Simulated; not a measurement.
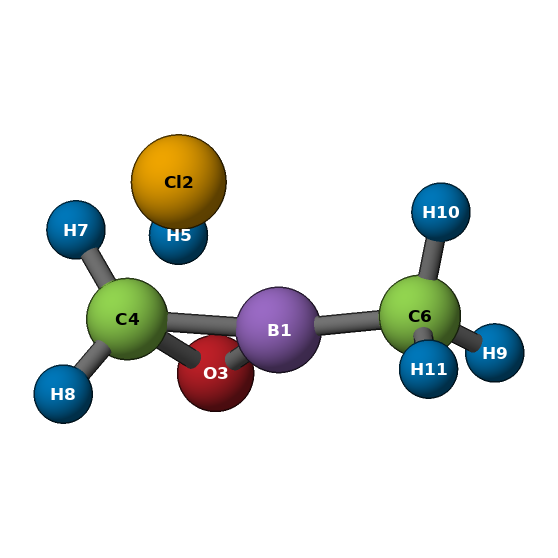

The questions are on Mulliken charges. The computed structure is the end point of a PBE0-D4/def2-TZVP optimisation. Level of theory: RKS PBE0-D4/def2-TZVP.

Give the Mulliken charges atom by atom.

```
atom  value (e)
  B1       0.08
 Cl2      −0.29
  O3      −0.22
  C4      −0.23
  H5       0.29
  C6      −0.42
  H7       0.15
  H8       0.15
  H9       0.15
 H10       0.16
 H11       0.16
```

Mulliken values depend strongly on the basis set and can even reverse the polarity of a bond.

The PBE0-D4/def2-TZVP run behind this (11 atoms in its input) took 4.5 min of wall time on 4 threads of Intel Xeon at 2.5 GHz. The host was shared with other jobs. The program was a development build.
